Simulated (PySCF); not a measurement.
Input

```
{"job": {"kind": "nmr", "xc": "PBE0", "basis": "pcSseg-1"}, "charge": 0, "multiplicity": 1}
C     -1.592506     2.493348     0.627536
N     -1.566743     1.056954     0.767322
C     -1.179583     0.230858    -0.222271
O     -0.825991     0.647958    -1.314867
C     -1.200269    -1.242967     0.117835
C      0.160477    -1.888624    -0.169685
C      1.293392    -1.292902     0.681656
Si     2.498687    -0.165858    -0.286199
O      1.796459     1.140032    -0.920551
H     -2.599044     2.877104     0.802529
H     -0.900498     2.960611     1.330007
H     -1.286096     2.731559    -0.389252
H     -1.844834     0.675983     1.657516
H     -1.476299    -1.394551     1.163527
H     -1.957988    -1.716570    -0.512216
H      0.375937    -1.766138    -1.232751
H      0.069763    -2.960514     0.021211
H      0.864232    -0.747877     1.524814
H      1.869260    -2.105907     1.124041
H      3.106493    -0.998852    -1.330083
H      3.484883     0.394390     0.633509
H      0.899858     1.091348    -1.282715
```

Launched as:

```sh
OMP_NUM_THREADS=1 python probes_run.py task.json out
```

Geometry: GFN2-xTB.

Computed with PBE0/pcSseg-1, SCF density, gas phase, non-relativistic in PySCF.

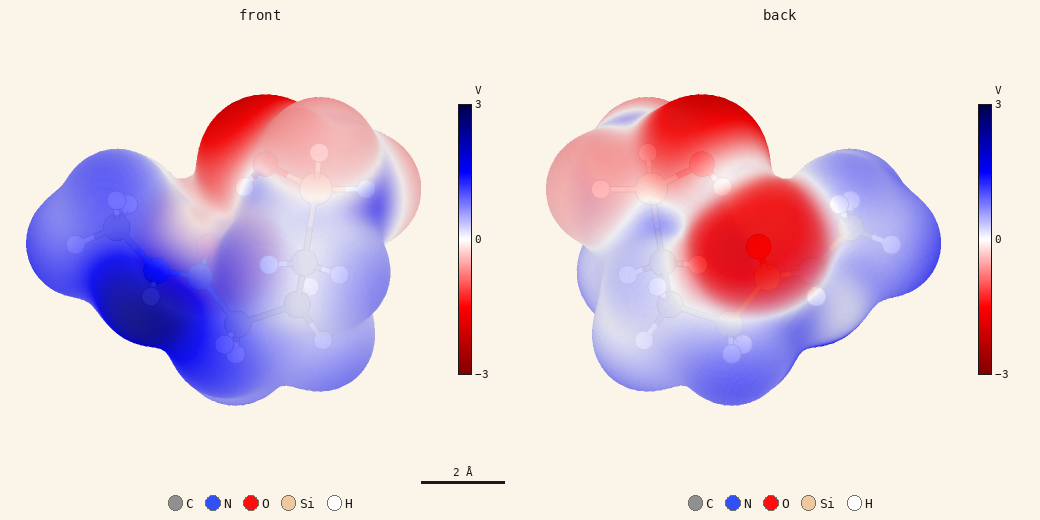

C5H13NO2Si. The molecular electrostatic potential painted on the density surface at 0.002 e/bohr³, seen from the front and from behind; the colour scale runs from red (negative) to blue (positive).

Describe the electrostatic potential map.

The most negative region (about −1.9 V) lies over O9, the most positive (about +2.4 V) over H13. O9 is a likely acceptor of a hydrogen bond.

How polar is the molecule by this calculation?

Its dipole moment is 5.16 D.

Cost: the PBE0/pcSseg-1 NMR shielding run behind this (22 atoms in its input) needed 2.8 min of wall time on one thread of Intel Xeon at 2.5 GHz, with a peak memory of 1.1 GiB. The host was shared with other jobs, which can slow a run.
